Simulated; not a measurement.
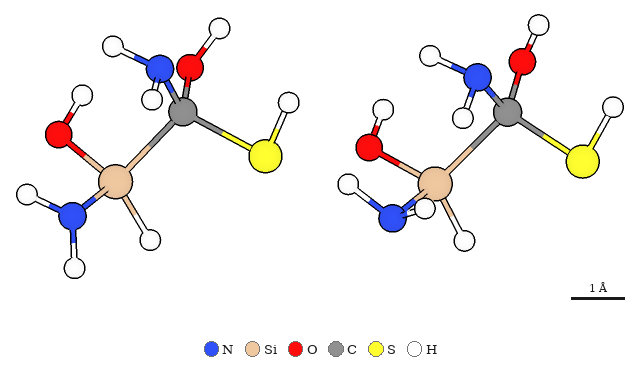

Two geometries of CH8N2O2SSi, drawn at one scale. One is the start of a relaxation, the other its converged end. A ball-and-stick model, seen from a free direction.

These are results of RKS B3LYP-D4/def2-SVP, not measurements. Settings: no spin polarisation; force threshold 0.015 eV/Å; at most 40 steps.

Question: Which of the two is the end point?

Answer: The left one is the relaxed one. The run was meant to prepare an end point of a later path (inversion) calculation, from a guessed geometry; whether the relaxed structure still is that end point isn't judged here. An H atom moves most after the best rigid fit: 1.37 Å. Largest moves by element: H 1.37 Å, O 0.33 Å, N 0.18 Å, S 0.11 Å, Si 0.11 Å, C 0.09 Å. Some distances before and after: C–Si 2.038 → 1.926 Å, H–N 1.082 → 1.015 Å, C–O 1.346 → 1.409 Å, C–S 1.793 → 1.854 Å. Among the angles between lasting bonds that change: Si–N–H 105.9° → 120.8°, Si–N–H 105.9° → 120.4°, O–Si–C 112.4° → 102.0°. Over 13 accepted moves (15 points after the start) the energy falls by 25.8 kcal/mol. Largest force component: 3.5 eV/Å at the start, 0.013 eV/Å at the end. The line search rejected the trial steps at points 8, 12 of the run, counted from 0. The run took 62 s on 2 threads of Intel(R) Xeon(R) 6975P-C (Granite Rapids), with other jobs on the host, peak memory 0.48 GiB.
